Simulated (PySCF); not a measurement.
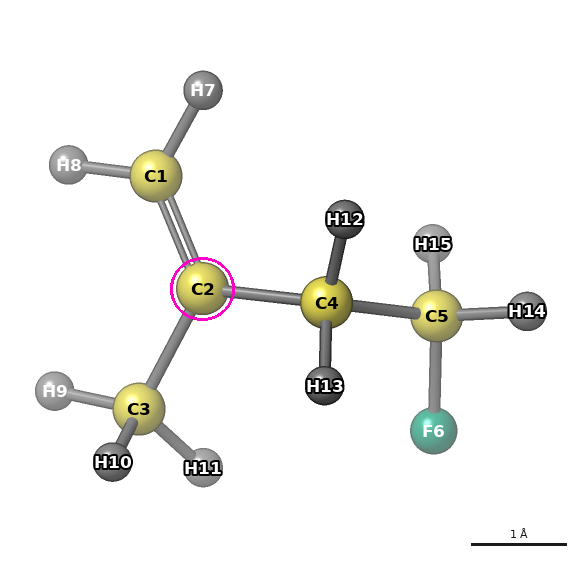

Orthographic view. Distant atoms are faded towards the background colour. Geometry: an end point of a reaction path computed with GFN2-xTB.

> Name the neighbours of the circled atom.

The circled atom is C2; it is bonded to C1, C3, C4.

> Of C4 and C5, which is nearer the viewer?

C4; the bond to C5 points away from the viewer, so it looks shorter than its 1.53 Å.

> What is the shortest path along bonds from the circled atom to H15?

C2–C4–C5–H15, 3 bonds; through space the two are 2.69 Å apart.

The PBE0/pcSseg-1 NMR shielding run behind this (15 atoms in its input) took 12 s of wall time on one thread of Intel Xeon Platinum 8375C, with a peak memory of 0.85 GiB. The host was shared with other jobs.
